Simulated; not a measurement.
BH$_{4}$O$_{2}$: molecular dynamics (part 1 of 5)

System: BH$_{4}$O$_{2}$, multiplicity 2.
Method: UKS revPBE/6-31G*.

It belongs to a series of runs on one base structure; here: dynamics from the highest image of the converged band.

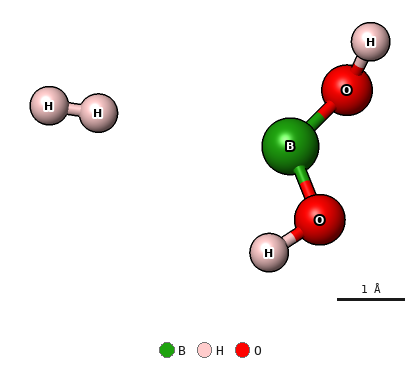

*The starting structure (ball-and-stick view, seen at a tilt).*

Bond lengths as drawn: B–O 1.37 to 1.38 Å, H–H 0.75 Å and H–O 0.98 Å.

Input file:
```yaml
crystal:
  periodic: [false, false, false]
  atoms:
    - { symbol: B, position_ang: [0.05814, -0.178231, -0.493167] }
    - { symbol: H, position_ang: [-0.129855, 0.119926, 2.426946] }
    - { symbol: O, position_ang: [1.250383, -0.029037, -1.164793] }
    - { symbol: H, position_ang: [1.775368, -0.847127, -1.249407] }
    - { symbol: O, position_ang: [-1.110015, -0.515881, -1.130221] }
    - { symbol: H, position_ang: [-1.847608, -0.515993, -0.488819] }
    - { symbol: H, position_ang: [-0.206312, 0.167743, 3.173062] }
magnetization:
  spin_polarized: true
  initial_magnetization: 1
basis:
  gaussian: { orbitals: "6-31G*" }
hamiltonian:
  xc: revpbe
md:
  timestep: 0.5
  n_steps: 200
  ensemble: nve
  temperature: 100.0
  initial_velocities: maxwell_boltzmann
  seed: 10035
```

Machine: 1 thread of Arm Neoverse V2, 24 GiB of memory available, shared host.

Command:
```bash
dft run input.yaml --threads 1 --pin off --max-ram 2048MiB --backend cpu --events-out ev --progress --plain --runs-dir out
```

Log:
```
Engine: dft, aarch64-unknown-linux-gnu
Functional definition: revPBE
  parameter kappa = 1.245
  parameter beta = 0.06672455060314922
  exchange = pbe_x(kappa = kappa, mu = beta*pi^2/3)
  correlation = pbe_c(beta = beta)
599 factors; their error is unknown
mean field evaluation 1: about -4826.1416 eV, gradient 4.6e1 eV
mean field evaluation 2: about -4799.1024 eV, gradient 9.4e1 eV
mean field evaluation 4: about -4833.1556 eV, gradient 3.3e0 eV
mean field evaluation 8: about -4833.1759 eV, gradient 8.4e-2 eV
mean field -4833.17596483 eV, -177.6159406630 hartree, gradient 3.2e-5 eV, S^2 0.752516; 0 other end points of the search recorded, 0 dependent functions left out
the calculation of the forces begins
reference -4833.17599523 eV, -177.6159417802 hartree; 13, 12 occupied and 40, 41 virtual orbitals, 599 factors
md step     0: t =     0.00 fs  T =   100.0 K  F+E_penalty+E_count = -4833.17596483 eV  E_kin = 0.064630 eV  conserved = -4833.11133483 eV  (27 SCF iters)
these checks for a lower state are left out or cut short: starts, cluster_reference, orbital_swaps, neighbouring_geometries, increment
599 factors; their error is unknown
mean field evaluation 16: about -4833.2014 eV, gradient 4.0e-1 eV
mean field -4833.17267850 eV, -177.6158198929 hartree, gradient 1.4e-5 eV, S^2 0.752525; 0 other end points of the search recorded, 0 dependent functions left out
the calculation of the forces begins
reference -4833.17270894 eV, -177.6158210114 hartree; 13, 12 occupied and 40, 41 virtual orbitals, 599 factors
md step     1: t =     0.50 fs  T =    95.2 K  F+E_penalty+E_count = -4833.17267850 eV  E_kin = 0.061497 eV  conserved = -4833.11118127 eV  (30 SCF iters)
[... from here on the SCF iterations and repeated set-up lines of each step are left out, up to the last step ...]
md step     2: t =     1.00 fs  T =    83.4 K  F+E_penalty+E_count = -4833.16480941 eV  E_kin = 0.053895 eV  conserved = -4833.11091443 eV  (29 SCF iters)
md step     3: t =     1.50 fs  T =    70.7 K  F+E_penalty+E_count = -4833.15638785 eV  E_kin = 0.045708 eV  conserved = -4833.11068033 eV  (30 SCF iters)
md step     4: t =     2.00 fs  T =    62.6 K  F+E_penalty+E_count = -4833.15103815 eV  E_kin = 0.040461 eV  conserved = -4833.11057704 eV  (30 SCF iters)
md step     5: t =     2.50 fs  T =    61.5 K  F+E_penalty+E_count = -4833.15037790 eV  E_kin = 0.039738 eV  conserved = -4833.11063985 eV  (29 SCF iters)
md step     6: t =     3.00 fs  T =    65.9 K  F+E_penalty+E_count = -4833.15342726 eV  E_kin = 0.042585 eV  conserved = -4833.11084194 eV  (30 SCF iters)
md step     7: t =     3.50 fs  T =    71.1 K  F+E_penalty+E_count = -4833.15705991 eV  E_kin = 0.045967 eV  conserved = -4833.11109329 eV  (29 SCF iters)
md step     8: t =     4.00 fs  T =    71.5 K  F+E_penalty+E_count = -4833.15747790 eV  E_kin = 0.046226 eV  conserved = -4833.11125220 eV  (30 SCF iters)
md step     9: t =     4.50 fs  T =    63.8 K  F+E_penalty+E_count = -4833.15243755 eV  E_kin = 0.041253 eV  conserved = -4833.11118442 eV  (30 SCF iters)
md step    10: t =     5.00 fs  T =    50.0 K  F+E_penalty+E_count = -4833.14321985 eV  E_kin = 0.032340 eV  conserved = -4833.11088029 eV  (30 SCF iters)
md step    11: t =     5.50 fs  T =    37.2 K  F+E_penalty+E_count = -4833.13460477 eV  E_kin = 0.024071 eV  conserved = -4833.11053380 eV  (30 SCF iters)
md step    12: t =     6.00 fs  T =    33.2 K  F+E_penalty+E_count = -4833.13186269 eV  E_kin = 0.021438 eV  conserved = -4833.11042442 eV  (26 SCF iters)
md step    13: t =     6.50 fs  T =    40.2 K  F+E_penalty+E_count = -4833.13664442 eV  E_kin = 0.026000 eV  conserved = -4833.11064417 eV  (25 SCF iters)
md step    14: t =     7.00 fs  T =    53.6 K  F+E_penalty+E_count = -4833.14564837 eV  E_kin = 0.034651 eV  conserved = -4833.11099754 eV  (30 SCF iters)
md step    15: t =     7.50 fs  T =    65.4 K  F+E_penalty+E_count = -4833.15345546 eV  E_kin = 0.042243 eV  conserved = -4833.11121200 eV  (30 SCF iters)
md step    16: t =     8.00 fs  T =    70.3 K  F+E_penalty+E_count = -4833.15659821 eV  E_kin = 0.045422 eV  conserved = -4833.11117588 eV  (30 SCF iters)
md step    17: t =     8.50 fs  T =    68.7 K  F+E_penalty+E_count = -4833.15539145 eV  E_kin = 0.044429 eV  conserved = -4833.11096281 eV  (30 SCF iters)
md step    18: t =     9.00 fs  T =    65.4 K  F+E_penalty+E_count = -4833.15296387 eV  E_kin = 0.042245 eV  conserved = -4833.11071852 eV  (29 SCF iters)
md step    19: t =     9.50 fs  T =    65.7 K  F+E_penalty+E_count = -4833.15304984 eV  E_kin = 0.042485 eV  conserved = -4833.11056461 eV  (30 SCF iters)
md step    20: t =    10.00 fs  T =    73.5 K  F+E_penalty+E_count = -4833.15804024 eV  E_kin = 0.047475 eV  conserved = -4833.11056477 eV  (30 SCF iters)
md step    21: t =    10.50 fs  T =    88.5 K  F+E_penalty+E_count = -4833.16792546 eV  E_kin = 0.057203 eV  conserved = -4833.11072238 eV  (29 SCF iters)
md step    22: t =    11.00 fs  T =   107.2 K  F+E_penalty+E_count = -4833.18024037 eV  E_kin = 0.069260 eV  conserved = -4833.11098017 eV  (30 SCF iters)
md step    23: t =    11.50 fs  T =   123.5 K  F+E_penalty+E_count = -4833.19102039 eV  E_kin = 0.079800 eV  conserved = -4833.11122049 eV  (30 SCF iters)
md step    24: t =    12.00 fs  T =   132.1 K  F+E_penalty+E_count = -4833.19669422 eV  E_kin = 0.085399 eV  conserved = -4833.11129507 eV  (29 SCF iters)
md step    25: t =    12.50 fs  T =   131.9 K  F+E_penalty+E_count = -4833.19634713 eV  E_kin = 0.085231 eV  conserved = -4833.11111592 eV  (30 SCF iters)
md step    26: t =    13.00 fs  T =   127.1 K  F+E_penalty+E_count = -4833.19292038 eV  E_kin = 0.082148 eV  conserved = -4833.11077226 eV  (30 SCF iters)
md step    27: t =    13.50 fs  T =   125.6 K  F+E_penalty+E_count = -4833.19171313 eV  E_kin = 0.081188 eV  conserved = -4833.11052539 eV  (30 SCF iters)
md step    28: t =    14.00 fs  T =   132.9 K  F+E_penalty+E_count = -4833.19646515 eV  E_kin = 0.085878 eV  conserved = -4833.11058747 eV  (30 SCF iters)
md step    29: t =    14.50 fs  T =   147.6 K  F+E_penalty+E_count = -4833.20627342 eV  E_kin = 0.095377 eV  conserved = -4833.11089618 eV  (28 SCF iters)
md step    30: t =    15.00 fs  T =   162.9 K  F+E_penalty+E_count = -4833.21648799 eV  E_kin = 0.105303 eV  conserved = -4833.11118485 eV  (30 SCF iters)
md step    31: t =    15.50 fs  T =   172.3 K  F+E_penalty+E_count = -4833.22261838 eV  E_kin = 0.111369 eV  conserved = -4833.11124975 eV  (30 SCF iters)
md step    32: t =    16.00 fs  T =   173.9 K  F+E_penalty+E_count = -4833.22346681 eV  E_kin = 0.112381 eV  conserved = -4833.11108594 eV  (30 SCF iters)
md step    33: t =    16.50 fs  T =   171.1 K  F+E_penalty+E_count = -4833.22137195 eV  E_kin = 0.110552 eV  conserved = -4833.11082016 eV  (31 SCF iters)
md step    34: t =    17.00 fs  T =   169.8 K  F+E_penalty+E_count = -4833.22036388 eV  E_kin = 0.109770 eV  conserved = -4833.11059357 eV  (31 SCF iters)
md step    35: t =    17.50 fs  T =   175.6 K  F+E_penalty+E_count = -4833.22395741 eV  E_kin = 0.113459 eV  conserved = -4833.11049887 eV  (29 SCF iters)
md step    36: t =    18.00 fs  T =   190.4 K  F+E_penalty+E_count = -4833.23363522 eV  E_kin = 0.123067 eV  conserved = -4833.11056821 eV  (29 SCF iters)
md step    37: t =    18.50 fs  T =   212.8 K  F+E_penalty+E_count = -4833.24830810 eV  E_kin = 0.137533 eV  conserved = -4833.11077525 eV  (30 SCF iters)
md step    38: t =    19.00 fs  T =   237.9 K  F+E_penalty+E_count = -4833.26476093 eV  E_kin = 0.153727 eV  conserved = -4833.11103397 eV  (28 SCF iters)
md step    39: t =    19.50 fs  T =   259.7 K  F+E_penalty+E_count = -4833.27907054 eV  E_kin = 0.167863 eV  conserved = -4833.11120787 eV  (30 SCF iters)
md step    40: t =    20.00 fs  T =   274.8 K  F+E_penalty+E_count = -4833.28875502 eV  E_kin = 0.177589 eV  conserved = -4833.11116599 eV  (30 SCF iters)
md step    41: t =    20.50 fs  T =   284.4 K  F+E_penalty+E_count = -4833.29470178 eV  E_kin = 0.183806 eV  conserved = -4833.11089619 eV  (30 SCF iters)
md step    42: t =    21.00 fs  T =   294.9 K  F+E_penalty+E_count = -4833.30118483 eV  E_kin = 0.190600 eV  conserved = -4833.11058478 eV  (30 SCF iters)
md step    43: t =    21.50 fs  T =   313.3 K  F+E_penalty+E_count = -4833.31297378 eV  E_kin = 0.202470 eV  conserved = -4833.11050412 eV  (30 SCF iters)
md step    44: t =    22.00 fs  T =   341.3 K  F+E_penalty+E_count = -4833.33132840 eV  E_kin = 0.220583 eV  conserved = -4833.11074579 eV  (31 SCF iters)
md step    45: t =    22.50 fs  T =   373.8 K  F+E_penalty+E_count = -4833.35267862 eV  E_kin = 0.241562 eV  conserved = -4833.11111698 eV  (30 SCF iters)
md step    46: t =    23.00 fs  T =   402.4 K  F+E_penalty+E_count = -4833.37142042 eV  E_kin = 0.260075 eV  conserved = -4833.11134532 eV  (30 SCF iters)
md step    47: t =    23.50 fs  T =   421.9 K  F+E_penalty+E_count = -4833.38397490 eV  E_kin = 0.272658 eV  conserved = -4833.11131693 eV  (30 SCF iters)
md step    48: t =    24.00 fs  T =   432.5 K  F+E_penalty+E_count = -4833.39064238 eV  E_kin = 0.279538 eV  conserved = -4833.11110445 eV  (31 SCF iters)
md step    49: t =    24.50 fs  T =   439.1 K  F+E_penalty+E_count = -4833.39464078 eV  E_kin = 0.283785 eV  conserved = -4833.11085543 eV  (31 SCF iters)
md step    50: t =    25.00 fs  T =   447.4 K  F+E_penalty+E_count = -4833.39986528 eV  E_kin = 0.289171 eV  conserved = -4833.11069465 eV  (31 SCF iters)
md step    51: t =    25.50 fs  T =   461.4 K  F+E_penalty+E_count = -4833.40888753 eV  E_kin = 0.298199 eV  conserved = -4833.11068824 eV  (29 SCF iters)
md step    52: t =    26.00 fs  T =   481.2 K  F+E_penalty+E_count = -4833.42185521 eV  E_kin = 0.311014 eV  conserved = -4833.11084097 eV  (29 SCF iters)
md step    53: t =    26.50 fs  T =   503.4 K  F+E_penalty+E_count = -4833.43641212 eV  E_kin = 0.325316 eV  conserved = -4833.11109610 eV  (29 SCF iters)
md step    54: t =    27.00 fs  T =   521.9 K  F+E_penalty+E_count = -4833.44864477 eV  E_kin = 0.337309 eV  conserved = -4833.11133602 eV  (30 SCF iters)
md step    55: t =    27.50 fs  T =   531.6 K  F+E_penalty+E_count = -4833.45497738 eV  E_kin = 0.343566 eV  conserved = -4833.11141152 eV  (29 SCF iters)
md step    56: t =    28.00 fs  T =   531.1 K  F+E_penalty+E_count = -4833.45445427 eV  E_kin = 0.343222 eV  conserved = -4833.11123246 eV  (29 SCF iters)
md step    57: t =    28.50 fs  T =   524.7 K  F+E_penalty+E_count = -4833.44997677 eV  E_kin = 0.339090 eV  conserved = -4833.11088642 eV  (29 SCF iters)
md step    58: t =    29.00 fs  T =   520.2 K  F+E_penalty+E_count = -4833.44683163 eV  E_kin = 0.336194 eV  conserved = -4833.11063730 eV  (30 SCF iters)
md step    59: t =    29.50 fs  T =   523.0 K  F+E_penalty+E_count = -4833.44873800 eV  E_kin = 0.338034 eV  conserved = -4833.11070398 eV  (28 SCF iters)
md step    60: t =    30.00 fs  T =   531.7 K  F+E_penalty+E_count = -4833.45467188 eV  E_kin = 0.343644 eV  conserved = -4833.11102813 eV  (30 SCF iters)
md step    61: t =    30.50 fs  T =   539.0 K  F+E_penalty+E_count = -4833.45971237 eV  E_kin = 0.348373 eV  conserved = -4833.11133888 eV  (30 SCF iters)
md step    62: t =    31.00 fs  T =   537.8 K  F+E_penalty+E_count = -4833.45901312 eV  E_kin = 0.347589 eV  conserved = -4833.11142422 eV  (28 SCF iters)
md step    63: t =    31.50 fs  T =   525.7 K  F+E_penalty+E_count = -4833.45105937 eV  E_kin = 0.339786 eV  conserved = -4833.11127368 eV  (30 SCF iters)
md step    64: t =    32.00 fs  T =   505.9 K  F+E_penalty+E_count = -4833.43799608 eV  E_kin = 0.326983 eV  conserved = -4833.11101326 eV  (30 SCF iters)
md step    65: t =    32.50 fs  T =   484.3 K  F+E_penalty+E_count = -4833.42379320 eV  E_kin = 0.313007 eV  conserved = -4833.11078638 eV  (31 SCF iters)
md step    66: t =    33.00 fs  T =   466.2 K  F+E_penalty+E_count = -4833.41199994 eV  E_kin = 0.301311 eV  conserved = -4833.11068862 eV  (30 SCF iters)
md step    67: t =    33.50 fs  T =   454.0 K  F+E_penalty+E_count = -4833.40417666 eV  E_kin = 0.293423 eV  conserved = -4833.11075401 eV  (30 SCF iters)
md step    68: t =    34.00 fs  T =   446.2 K  F+E_penalty+E_count = -4833.39931925 eV  E_kin = 0.288363 eV  conserved = -4833.11095605 eV  (30 SCF iters)
md step    69: t =    34.50 fs  T =   438.0 K  F+E_penalty+E_count = -4833.39430352 eV  E_kin = 0.283098 eV  conserved = -4833.11120576 eV  (30 SCF iters)
md step    70: t =    35.00 fs  T =   423.9 K  F+E_penalty+E_count = -4833.38534306 eV  E_kin = 0.273981 eV  conserved = -4833.11136234 eV  (30 SCF iters)
md step    71: t =    35.50 fs  T =   400.6 K  F+E_penalty+E_count = -4833.37020007 eV  E_kin = 0.258908 eV  conserved = -4833.11129221 eV  (31 SCF iters)
md step    72: t =    36.00 fs  T =   370.0 K  F+E_penalty+E_count = -4833.35014576 eV  E_kin = 0.239159 eV  conserved = -4833.11098661 eV  (29 SCF iters)
md step    73: t =    36.50 fs  T =   339.3 K  F+E_penalty+E_count = -4833.32992483 eV  E_kin = 0.219285 eV  conserved = -4833.11063992 eV  (30 SCF iters)
md step    74: t =    37.00 fs  T =   316.0 K  F+E_penalty+E_count = -4833.31474863 eV  E_kin = 0.204220 eV  conserved = -4833.11052901 eV  (30 SCF iters)
md step    75: t =    37.50 fs  T =   302.5 K  F+E_penalty+E_count = -4833.30623047 eV  E_kin = 0.195490 eV  conserved = -4833.11074064 eV  (31 SCF iters)
md step    76: t =    38.00 fs  T =   294.1 K  F+E_penalty+E_count = -4833.30113917 eV  E_kin = 0.190064 eV  conserved = -4833.11107508 eV  (31 SCF iters)
md step    77: t =    38.50 fs  T =   283.2 K  F+E_penalty+E_count = -4833.29429845 eV  E_kin = 0.183037 eV  conserved = -4833.11126145 eV  (29 SCF iters)
md step    78: t =    39.00 fs  T =   265.3 K  F+E_penalty+E_count = -4833.28263513 eV  E_kin = 0.171441 eV  conserved = -4833.11119427 eV  (30 SCF iters)
md step    79: t =    39.50 fs  T =   241.3 K  F+E_penalty+E_count = -4833.26691888 eV  E_kin = 0.155965 eV  conserved = -4833.11095372 eV  (31 SCF iters)
md step    80: t =    40.00 fs  T =   216.6 K  F+E_penalty+E_count = -4833.25069237 eV  E_kin = 0.140003 eV  conserved = -4833.11068966 eV  (30 SCF iters)
md step    81: t =    40.50 fs  T =   197.2 K  F+E_penalty+E_count = -4833.23799516 eV  E_kin = 0.127470 eV  conserved = -4833.11052505 eV  (30 SCF iters)
md step    82: t =    41.00 fs  T =   187.0 K  F+E_penalty+E_count = -4833.23139218 eV  E_kin = 0.120870 eV  conserved = -4833.11052187 eV  (31 SCF iters)
md step    83: t =    41.50 fs  T =   186.1 K  F+E_penalty+E_count = -4833.23093762 eV  E_kin = 0.120257 eV  conserved = -4833.11068030 eV  (31 SCF iters)
md step    84: t =    42.00 fs  T =   190.7 K  F+E_penalty+E_count = -4833.23416814 eV  E_kin = 0.123229 eV  conserved = -4833.11093920 eV  (30 SCF iters)
md step    85: t =    42.50 fs  T =   194.9 K  F+E_penalty+E_count = -4833.23711655 eV  E_kin = 0.125939 eV  conserved = -4833.11117801 eV  (31 SCF iters)
md step    86: t =    43.00 fs  T =   193.4 K  F+E_penalty+E_count = -4833.23624564 eV  E_kin = 0.124997 eV  conserved = -4833.11124844 eV  (30 SCF iters)
md step    87: t =    43.50 fs  T =   185.1 K  F+E_penalty+E_count = -4833.23070455 eV  E_kin = 0.119637 eV  conserved = -4833.11106749 eV  (31 SCF iters)
md step    88: t =    44.00 fs  T =   174.4 K  F+E_penalty+E_count = -4833.22344631 eV  E_kin = 0.112713 eV  conserved = -4833.11073347 eV  (31 SCF iters)
md step    89: t =    44.50 fs  T =   168.8 K  F+E_penalty+E_count = -4833.21959395 eV  E_kin = 0.109080 eV  conserved = -4833.11051368 eV  (30 SCF iters)
md step    90: t =    45.00 fs  T =   173.0 K  F+E_penalty+E_count = -4833.22243788 eV  E_kin = 0.111822 eV  conserved = -4833.11061593 eV  (30 SCF iters)
md step    91: t =    45.50 fs  T =   184.8 K  F+E_penalty+E_count = -4833.23042152 eV  E_kin = 0.119456 eV  conserved = -4833.11096554 eV  (31 SCF iters)
md step    92: t =    46.00 fs  T =   196.4 K  F+E_penalty+E_count = -4833.23822059 eV  E_kin = 0.126933 eV  conserved = -4833.11128713 eV  (31 SCF iters)
md step    93: t =    46.50 fs  T =   200.2 K  F+E_penalty+E_count = -4833.24079006 eV  E_kin = 0.129414 eV  conserved = -4833.11137578 eV  (30 SCF iters)
md step    94: t =    47.00 fs  T =   193.9 K  F+E_penalty+E_count = -4833.23652597 eV  E_kin = 0.125297 eV  conserved = -4833.11122885 eV  (30 SCF iters)
md step    95: t =    47.50 fs  T =   180.3 K  F+E_penalty+E_count = -4833.22748036 eV  E_kin = 0.116506 eV  conserved = -4833.11097447 eV  (30 SCF iters)
md step    96: t =    48.00 fs  T =   165.2 K  F+E_penalty+E_count = -4833.21749344 eV  E_kin = 0.106739 eV  conserved = -4833.11075409 eV  (30 SCF iters)
md step    97: t =    48.50 fs  T =   153.7 K  F+E_penalty+E_count = -4833.20997970 eV  E_kin = 0.099319 eV  conserved = -4833.11066048 eV  (29 SCF iters)
md step    98: t =    49.00 fs  T =   148.0 K  F+E_penalty+E_count = -4833.20640882 eV  E_kin = 0.095683 eV  conserved = -4833.11072552 eV  (30 SCF iters)
md step    99: t =    49.50 fs  T =   146.8 K  F+E_penalty+E_count = -4833.20577043 eV  E_kin = 0.094849 eV  conserved = -4833.11092123 eV  (30 SCF iters)
md step   100: t =    50.00 fs  T =   145.3 K  F+E_penalty+E_count = -4833.20504553 eV  E_kin = 0.093887 eV  conserved = -4833.11115804 eV  (30 SCF iters)
md step   101: t =    50.50 fs  T =   138.3 K  F+E_penalty+E_count = -4833.20067341 eV  E_kin = 0.089377 eV  conserved = -4833.11129620 eV  (30 SCF iters)
md step   102: t =    51.00 fs  T =   123.1 K  F+E_penalty+E_count = -4833.19074068 eV  E_kin = 0.079534 eV  conserved = -4833.11120626 eV  (31 SCF iters)
md step   103: t =    51.50 fs  T =   102.1 K  F+E_penalty+E_count = -4833.17687464 eV  E_kin = 0.065989 eV  conserved = -4833.11088530 eV  (30 SCF iters)
md step   104: t =    52.00 fs  T =    82.9 K  F+E_penalty+E_count = -4833.16411473 eV  E_kin = 0.053583 eV  conserved = -4833.11053157 eV  (32 SCF iters)
md step   105: t =    52.50 fs  T =    73.4 K  F+E_penalty+E_count = -4833.15784809 eV  E_kin = 0.047428 eV  conserved = -4833.11041997 eV  (32 SCF iters)
md step   106: t =    53.00 fs  T =    76.0 K  F+E_penalty+E_count = -4833.15976882 eV  E_kin = 0.049136 eV  conserved = -4833.11063303 eV  (32 SCF iters)
md step   107: t =    53.50 fs  T =    86.2 K  F+E_penalty+E_count = -4833.16668366 eV  E_kin = 0.055712 eV  conserved = -4833.11097165 eV  (31 SCF iters)
md step   108: t =    54.00 fs  T =    96.3 K  F+E_penalty+E_count = -4833.17339931 eV  E_kin = 0.062230 eV  conserved = -4833.11116944 eV  (31 SCF iters)
md step   109: t =    54.50 fs  T =   101.5 K  F+E_penalty+E_count = -4833.17670458 eV  E_kin = 0.065582 eV  conserved = -4833.11112298 eV  (31 SCF iters)
md step   110: t =    55.00 fs  T =   102.4 K  F+E_penalty+E_count = -4833.17707829 eV  E_kin = 0.066169 eV  conserved = -4833.11090929 eV  (31 SCF iters)
md step   111: t =    55.50 fs  T =   103.7 K  F+E_penalty+E_count = -4833.17766358 eV  E_kin = 0.066991 eV  conserved = -4833.11067252 eV  (32 SCF iters)
md step   112: t =    56.00 fs  T =   110.7 K  F+E_penalty+E_count = -4833.18207887 eV  E_kin = 0.071548 eV  conserved = -4833.11053056 eV  (31 SCF iters)
md step   113: t =    56.50 fs  T =   126.8 K  F+E_penalty+E_count = -4833.19252569 eV  E_kin = 0.081982 eV  conserved = -4833.11054322 eV  (31 SCF iters)
md step   114: t =    57.00 fs  T =   151.8 K  F+E_penalty+E_count = -4833.20879273 eV  E_kin = 0.098082 eV  conserved = -4833.11071104 eV  (32 SCF iters)
md step   115: t =    57.50 fs  T =   181.5 K  F+E_penalty+E_count = -4833.22824685 eV  E_kin = 0.117271 eV  conserved = -4833.11097560 eV  (32 SCF iters)
```
